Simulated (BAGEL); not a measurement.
# B3LYP/6-31G(d) (density fitting with qzvpp-jkfit, spherical functions) run of CH6FNSi (SMILES NC(F)[SiH3])

Aim: the energy change on altering one bond length of CH6FNSi at B3LYP/6-31G* (density fitting with qzvpp-jkfit, spherical functions), from 2 runs. 

The results are computed with BAGEL 1.2.2.

6 further runs of the same task are left out: 5 that didn't finish, 1 set aside as unsound or not needed.

## Step 1: Starting point

CH6FNSi: 10 atoms, total charge 0, spin state singlet. As SMILES, `NC(F)[SiH3]`. Geometry: relaxed at PBE0-D4/def2-TZVP. This is one conformer, not always the lowest.

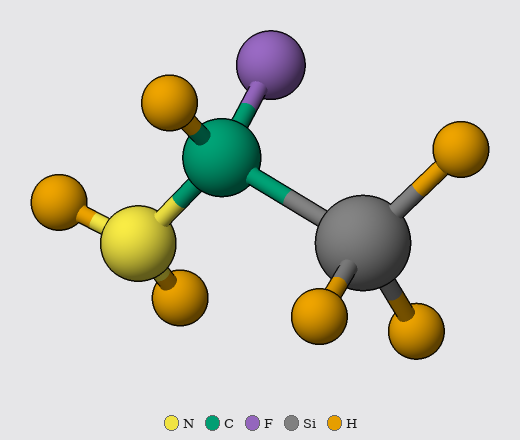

The structure, seen from a chosen angle (nitrogen yellow, carbon teal, fluorine purple, silicon grey, hydrogen amber).

## Step 2: A single-point energy at B3LYP/6-31G(d) (density fitting with qzvpp-jkfit, spherical functions)

Contents of job.json:

```json
{ "bagel": [

{
  "title": "molecule",
  "basis": "6-31gs.json",
  "df_basis": "qzvpp-jkfit",
  "angstrom": true,
  "geometry": [
    { "atom": "N", "xyz": [      -0.709300,       1.106200,      -0.683700 ] },
    { "atom": "C", "xyz": [       0.455500,       0.478500,      -0.215300 ] },
    { "atom": "F", "xyz": [       1.309800,       0.039200,      -1.266300 ] },
    { "atom": "Si", "xyz": [       0.043500,      -1.040200,       0.858700 ] },
    { "atom": "H", "xyz": [      -1.314600,       0.492200,      -1.210300 ] },
    { "atom": "H", "xyz": [      -0.533600,       1.953500,      -1.206700 ] },
    { "atom": "H", "xyz": [       1.050900,       1.206200,       0.345400 ] },
    { "atom": "H", "xyz": [      -0.942300,      -1.872100,       0.117600 ] },
    { "atom": "H", "xyz": [      -0.551100,      -0.588800,       2.142400 ] },
    { "atom": "H", "xyz": [       1.274200,      -1.825900,       1.121100 ] }
  ]
},

{
  "title": "ks",
  "xc_func": "b3lyp"
},

{
  "title": "print",
  "file": "orbitals.molden",
  "orbitals": true
}

]}
```

The basis set 6-31G* is read from a file made from the Basis Set Exchange's data (not shown).

Launch:

```bash
$ BAGEL_NUM_THREADS=1 BAGEL job.json > job.out
```

Standard output:

```text
* using 1 threads per process

  ===============================================================
  ===============================================================

  *** Geometry ***

  { "atom" : "N", "xyz" : [     -1.340383,      2.090415,     -1.292006 ] },
  { "atom" : "C", "xyz" : [      0.860770,      0.904234,     -0.406858 ] },
  { "atom" : "F", "xyz" : [      2.475163,      0.074077,     -2.392960 ] },
  { "atom" : "Si", "xyz" : [      0.082203,     -1.965693,      1.622708 ] },
  { "atom" : "H", "xyz" : [     -2.484234,      0.930123,     -2.287136 ] },
  { "atom" : "H", "xyz" : [     -1.008358,      3.691580,     -2.280333 ] },
  { "atom" : "H", "xyz" : [      1.985913,      2.279388,      0.652711 ] },
  { "atom" : "H", "xyz" : [     -1.780689,     -3.537756,      0.222232 ] },
  { "atom" : "H", "xyz" : [     -1.041428,     -1.112671,      4.048549 ] },
  { "atom" : "H", "xyz" : [      2.407889,     -3.450451,      2.118572 ] },

  Number of auxiliary basis functions:      465

  Since a DF basis is specified, we compute 2- and 3-index integrals:
    o Being stored without compression. Storage requirement is 0.019 GB

  Number of basis functions:       72
  Number of electrons      :       42

    * METHOD: MOLECULE                             0.15

  *** Kohn-Sham DFT ***

    * Removing 18226 points whose weight is below 1.00e-10
    * Grid points: 130834

  === Nuclear Repulsion ===
   174.1751272621

       - DIIS with orbital gradients will be used.

  === KS iteration (b3lyp / 6-31gs.json) ===
      0       -455.38981166          0.15551936           0.34
      1       -430.08552077          0.12889305           0.32
      2       -366.19306504          0.22369417           0.32
      3       -465.60636080          0.14161443           0.32
      4       -470.51015546          0.12853562           0.35
      5       -470.87630743          0.12856458           0.32
      6       -470.80833138          0.12889966           0.32
      7       -412.92638092          0.16555382           0.32
      8       -475.02830526          0.09789703           0.32
      9       -484.79095324          0.04731124           0.32
     10       -485.42890272          0.03084442           0.31
     11       -485.74539756          0.00864007           0.32
     12       -485.77363814          0.00305269           0.32
     13       -485.77673067          0.00103064           0.31
     14       -485.77701736          0.00039908           0.32
     15       -485.77708432          0.00004547           0.32
     16       -485.77708510          0.00001415           0.32
     17       -485.77708519          0.00000319           0.32
     18       -485.77708520          0.00000048           0.32
     19       -485.77708520          0.00000042           0.32
     20       -485.77708520          0.00000008           0.32
     21       -485.77708520          0.00000001           0.32
     22       -485.77708520          0.00000001           0.32
    * SCF iteration converged.

    * Permanent dipole moment:
           (    0.325153,    -0.341358,     0.056210) a.u.

    * METHOD: KS                                   7.97

    * METHOD: PRINT                                0.01

  ===============================================================
```

Wall time 8.4 s (1 thread of Intel Xeon 6975P-C (Granite Rapids), shared host); peak memory 0.45 GiB.

## Step 3: The distorted shape, same level

Contents of input.json:

```json
{ "bagel": [

{
  "title": "molecule",
  "basis": "6-31gs.json",
  "df_basis": "qzvpp-jkfit",
  "angstrom": true,
  "geometry": [
    { "atom": "N", "xyz": [      -1.641118,       1.608348,      -1.058411 ] },
    { "atom": "C", "xyz": [       0.455500,       0.478500,      -0.215300 ] },
    { "atom": "F", "xyz": [       1.309800,       0.039200,      -1.266300 ] },
    { "atom": "Si", "xyz": [       0.043500,      -1.040200,       0.858700 ] },
    { "atom": "H", "xyz": [      -2.246418,       0.994348,      -1.585011 ] },
    { "atom": "H", "xyz": [      -1.465418,       2.455648,      -1.581411 ] },
    { "atom": "H", "xyz": [       1.050900,       1.206200,       0.345400 ] },
    { "atom": "H", "xyz": [      -0.942300,      -1.872100,       0.117600 ] },
    { "atom": "H", "xyz": [      -0.551100,      -0.588800,       2.142400 ] },
    { "atom": "H", "xyz": [       1.274200,      -1.825900,       1.121100 ] }
  ]
},

{ "title": "ks", "xc_func": "b3lyp" },

{ "title": "print", "file": "orbitals.molden", "orbitals": true }

]}
```

The basis set 6-31G* is read from a file made from the Basis Set Exchange's data (not shown).

Launch:

```bash
$ BAGEL_NUM_THREADS=1 BAGEL input.json > input.out
```

Standard output:

```text
* using 1 threads per process

  ===============================================================
  ===============================================================

  *** Geometry ***

  { "atom" : "N", "xyz" : [     -3.101264,      3.039337,     -2.000107 ] },
  { "atom" : "C", "xyz" : [      0.860770,      0.904234,     -0.406858 ] },
  { "atom" : "F", "xyz" : [      2.475163,      0.074077,     -2.392960 ] },
  { "atom" : "Si", "xyz" : [      0.082203,     -1.965693,      1.622708 ] },
  { "atom" : "H", "xyz" : [     -4.245115,      1.879045,     -2.995237 ] },
  { "atom" : "H", "xyz" : [     -2.769239,      4.640502,     -2.988434 ] },
  { "atom" : "H", "xyz" : [      1.985913,      2.279388,      0.652711 ] },
  { "atom" : "H", "xyz" : [     -1.780689,     -3.537756,      0.222232 ] },
  { "atom" : "H", "xyz" : [     -1.041428,     -1.112671,      4.048549 ] },
  { "atom" : "H", "xyz" : [      2.407889,     -3.450451,      2.118572 ] },

  Number of auxiliary basis functions:      465

  Since a DF basis is specified, we compute 2- and 3-index integrals:
    o Being stored without compression. Storage requirement is 0.019 GB

  Number of basis functions:       72
  Number of electrons      :       42

    * METHOD: MOLECULE                             0.15

  *** Kohn-Sham DFT ***

    * Removing 16214 points whose weight is below 1.00e-10
    * Grid points: 132846

  === Nuclear Repulsion ===
   153.6160295556

       - DIIS with orbital gradients will be used.

  === KS iteration (b3lyp / 6-31gs.json) ===
      0       -452.02108133          0.13618485           0.34
      1       -404.50317249          0.12578241           0.32
      2       -415.59523384          0.21800973           0.32
      3       -456.57104937          0.13033648           0.32
      4       -465.20279670          0.09143804           0.32
      5       -484.40215302          0.05037745           0.32
      6       -476.09003820          0.07410933           0.32
      7       -471.50613123          0.13006098           0.32
      8       -485.11127555          0.02764835           0.31
      9       -485.30515161          0.02107145           0.31
     10       -485.44490634          0.01532412           0.32
     11       -485.53287113          0.01246192           0.32
     12       -485.37979255          0.02081233           0.31
     13       -485.61649154          0.00098576           0.32
     14       -485.61699190          0.00029418           0.32
     15       -485.61703775          0.00014464           0.32
     16       -485.61703856          0.00012291           0.31
     17       -485.61704503          0.00004240           0.31
     18       -485.61704559          0.00002487           0.31
     19       -485.61704586          0.00000080           0.31
     20       -485.61704586          0.00000020           0.31
     21       -485.61704586          0.00000010           0.31
     22       -485.61704586          0.00000007           0.31
     23       -485.61704586          0.00000001           0.31
     24       -485.61704586          0.00000001           0.31
     25       -485.61704586          0.00000001           0.31
    * SCF iteration converged.

    * Permanent dipole moment:
           (   -0.199319,     0.088428,    -0.110996) a.u.

    * METHOD: KS                                   8.77

    * METHOD: PRINT                                0.01

  ===============================================================
```

Wall time 9.3 s (1 thread of Intel Xeon 6975P-C (Granite Rapids), shared host); peak memory 0.46 GiB.

## Step 4: Results

At B3LYP/6-31G* (density fitting with qzvpp-jkfit, spherical functions):

| quantity | value |
| --- | --- |
| first shape: total energy | -485.77709 Eh |
| first shape: dipole moment | 1.21 D |
| first shape: HOMO energy | -7.30 eV |
| first shape: LUMO energy | 0.92 eV |
| first shape: HOMO–LUMO gap | 8.23 eV |
| distorted shape: total energy | -485.61705 Eh |
| distorted shape: dipole moment | 0.62 D |
| distorted shape: HOMO energy | -5.97 eV |
| distorted shape: LUMO energy | -3.04 eV |
| distorted shape: HOMO–LUMO gap | 2.93 eV |
| energy change with the N1–C2 bond stretched from 1.404 to 2.526 Å | 4.355 eV |

One bond (distorted shape) is far stretched, which a spin-restricted single reference describes badly; a broken-symmetry solution may lie lower. With the N1–C2 bond stretched from 1.404 to 2.526 Å the energy rises by 4.35 eV (420 kJ/mol). The first shape isn't relaxed at this level, so the change isn't measured from a minimum. A restricted reference can't describe the breaking bond well at this length.
